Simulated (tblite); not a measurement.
**SiH3O3 (SMILES O[Si](O)O) at GFN1-xTB**

Aim: the vertical doublet–quartet gap of SiH3O3 at GFN1-xTB, from 2 runs. Input form: a Python script.

Program for the calculation: tblite 0.8.0.

13 further runs of the same task are left out: 13 set aside as unsound or not needed.

### 1 The structure to begin with

SiH3O3 has 7 atoms, charge 0, and is taken as a doublet. As SMILES, `O[Si](O)O`. The coordinates come from a PBE0-D4/def2-TZVP relaxation. This is one conformer, not always the lowest.

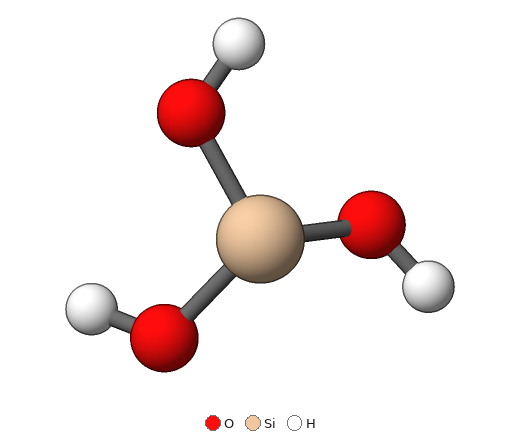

Viewed from a chosen angle; oxygen red, silicon light orange, hydrogen white.

### 2 Energy and gradient at GFN1-xTB

File script.py:

```python
import json
import numpy as np
from tblite.interface import Calculator
from tblite.interface import symbols_to_numbers

geometry = """
O     -1.063800     1.054700     0.036100
Si    -0.335000    -0.422100    -0.018100
O      0.492000    -0.811700     1.340300
O      0.775900    -0.339900    -1.225000
H     -1.837900     1.138500     0.595900
H      1.450300    -0.764600     1.282500
H      0.518500     0.145200    -2.011700
"""
lines = [l.split() for l in geometry.strip().splitlines()]
symbols = [l[0] for l in lines]
numbers = np.array(symbols_to_numbers(symbols))
positions = np.array([l[1:4] for l in lines], float) / 0.529177210903

calc = Calculator("GFN1-xTB", numbers, positions, charge=0, uhf=1)
calc.set("accuracy", 0.1)
calc.add("spin-polarization", 1.0)
res = calc.singlepoint()

print(f"Energy: {res.get('energy'):.8f} Eh")
eps = np.atleast_2d(res.get("orbital-energies")) * 27.211386
occ = np.atleast_2d(res.get("orbital-occupations"))
filled = occ.sum(axis=0) if eps.shape[0] == 1 else occ[0]
homo = np.nonzero(filled > 0.5)[0].max()
print(f"HOMO {eps[0, homo]:.4f} eV")
if homo + 1 < eps.shape[1]:
    print(f"LUMO {eps[0, homo + 1]:.4f} eV, gap {eps[0, homo + 1] - eps[0, homo]:.4f} eV")
mu = res.get("dipole") * 2.541746
print(f"Dipole moment: {np.linalg.norm(mu):.4f} D, components " + " ".join(f"{c:.4f}" for c in mu))
q = res.get("charges")
g = res.get("gradient")
print("atom     charge      dE/dx        dE/dy        dE/dz   (Eh/bohr)")
for i, s in enumerate(symbols):
    print(f"{s:<2}{i + 1:<3} {q[i]:9.4f} {g[i, 0]:12.7f} {g[i, 1]:12.7f} {g[i, 2]:12.7f}")
print(f"gradient norm {np.linalg.norm(g):.6f} Eh/bohr")
out = {k: np.asarray(res.get(k)).tolist() for k in ("energy", "gradient", "charges", "dipole", "orbital-energies", "orbital-occupations")}
out.update(symbols=symbols, positions=(positions * 0.529177210903).tolist())
json.dump(out, open("results.json", "w"))
```

Run with:

```
python script.py
```

What it wrote:

```text
------------------------------------------------------------
  cycle        total energy    energy error   density error
------------------------------------------------------------
      1     -17.40173258207  -1.7500988E+01   5.4214452E-01
      2     -17.68047507720  -2.7874250E-01   2.5386369E-01
      3     -17.68921157305  -8.7364959E-03   1.0710040E-01
      4     -17.69712160015  -7.9100271E-03   3.7073797E-02
      5     -17.69783987048  -7.1827033E-04   2.1380391E-02
      6     -17.70025649327  -2.4166228E-03   3.2530848E-03
      7     -17.70029433516  -3.7841889E-05   1.8102220E-04
      8     -17.70029400600   3.2916109E-07   2.6959688E-04
      9     -17.70029436275  -3.5674879E-07   2.4944172E-05
     10     -17.70029436375  -1.0005934E-09   1.3789675E-05
     11     -17.70029436428  -5.3033844E-10   6.8018725E-06
     12     -17.70029436452  -2.3839064E-10   1.0952816E-06
------------------------------------------------------------

 total:                                   0.009 sec
Energy: -17.70029436 Eh
HOMO -8.8190 eV
LUMO -3.3766 eV, gap 5.4424 eV
Dipole moment: 1.3501 D, components -0.9201 0.7196 -0.6771
atom     charge      dE/dx        dE/dy        dE/dz   (Eh/bohr)
O 1     -0.5210    0.0122537    0.0040318   -0.0069882
Si2      0.5192    0.0001196    0.0048322   -0.0000129
O 3     -0.5226   -0.0108199   -0.0020135    0.0033814
O 4     -0.5208    0.0067335   -0.0067019    0.0076665
H 5      0.3379   -0.0035545   -0.0083790    0.0037521
H 6      0.3590    0.0035279    0.0041370   -0.0079393
H 7      0.3483   -0.0082601    0.0040934    0.0001406
gradient norm 0.028191 Eh/bohr
```

It took 0.27 s on 1 thread of Intel Xeon at 2.70GHz, shared host.

### 3 The quartet

File script.py:

```python
# GFN1-xTB energy and gradient
import json
import numpy as np
from tblite.interface import Calculator

symbols = ["O", "Si", "O", "O", "H", "H", "H"]
numbers = np.array([8, 14, 8, 8, 1, 1, 1])
positions = np.array([  # bohr
    [-2.010291, 1.993094, 0.068219],
    [-0.633058, -0.797653, -0.034204],
    [0.929745, -1.533891, 2.532800],
    [1.466239, -0.642318, -2.314915],
    [-3.473128, 2.151453, 1.126088],
    [2.740670, -1.444885, 2.423574],
    [0.979823, 0.274388, -3.801562],
])

tb = Calculator("GFN1-xTB", numbers, positions, charge=0, uhf=3)
tb.set("verbosity", 0)
tb.set("accuracy", 0.1)
tb.add("spin-polarization", 1.0)
wfn = tb.singlepoint()

print(f"Energy: {wfn.get('energy') * 27.211386:.8f} eV")
eps = np.atleast_2d(wfn.get("orbital-energies")) * 27.211386
occ = np.atleast_2d(wfn.get("orbital-occupations"))
filled = occ.sum(axis=0) if eps.shape[0] == 1 else occ[0]
homo = np.nonzero(filled > 0.5)[0].max()
print(f"HOMO {eps[0, homo]:.4f} eV")
if homo + 1 < eps.shape[1]:
    print(f"LUMO {eps[0, homo + 1]:.4f} eV, gap {eps[0, homo + 1] - eps[0, homo]:.4f} eV")
mu = wfn.get("dipole") * 2.541746
print(f"dipole: {np.linalg.norm(mu):.4f} D, components " + " ".join(f"{c:.4f}" for c in mu))
q = wfn.get("charges")
g = wfn.get("gradient")
print("atom     charge      dE/dx        dE/dy        dE/dz   (Eh/bohr)")
for i, s in enumerate(symbols):
    print(f"{s:<2}{i + 1:<3} {q[i]:9.4f} {g[i, 0]:12.7f} {g[i, 1]:12.7f} {g[i, 2]:12.7f}")
print(f"gradient norm {np.linalg.norm(g):.6f} Eh/bohr")
out = {k: np.asarray(wfn.get(k)).tolist() for k in ("energy", "gradient", "charges", "dipole", "orbital-energies", "orbital-occupations")}
out.update(symbols=symbols, positions=(positions * 0.529177210903).tolist())
json.dump(out, open("results.json", "w"))
```

Run with:

```
python script.py
```

What it wrote:

```text
Energy: -471.38732134 eV
HOMO -3.6913 eV
LUMO -3.3926 eV, gap 0.2987 eV
dipole: 2.1586 D, components 1.7694 1.0554 -0.6441
atom     charge      dE/dx        dE/dy        dE/dz   (Eh/bohr)
O 1     -0.3229   -0.0334502   -0.0398390    0.0181496
Si2      0.4382    0.0688478    0.0627760   -0.0118084
O 3     -0.4041   -0.0249422   -0.0063024   -0.0135365
O 4     -0.4085   -0.0353528   -0.0134389    0.0083959
H 5      0.1273    0.0331657   -0.0008289   -0.0178075
H 6      0.3375   -0.0066870    0.0026239   -0.0043463
H 7      0.2326   -0.0015812   -0.0049908    0.0209532
gradient norm 0.127108 Eh/bohr
```

Wall time 0.27 s (1 thread of Intel Xeon at 2.70GHz, shared host).

### 4 Results

Level: GFN1-xTB.

| quantity | value |
| --- | --- |
| doublet: total energy | -17.70029 Eh |
| doublet: dipole moment | 1.35 D |
| doublet: HOMO energy (as the program lists it) | -8.82 eV |
| doublet: LUMO energy (as the program lists it) | -3.38 eV |
| doublet: largest force on an atom | 0.754 eV/Å |
| quartet: total energy | -17.32316 Eh |
| quartet: dipole moment | 2.16 D |
| quartet: HOMO energy (as the program lists it) | -3.69 eV |
| quartet: LUMO energy (as the program lists it) | -3.39 eV |
| quartet: largest force on an atom | 4.829 eV/Å |
| vertical energy of the quartet above the doublet | 10.262 eV |

At this shape the quartet lies 10.26 eV (237 kcal/mol) above the doublet. The largest force (doublet) is 0.75 eV/Å: the shape isn't a stationary point for this species at this level.
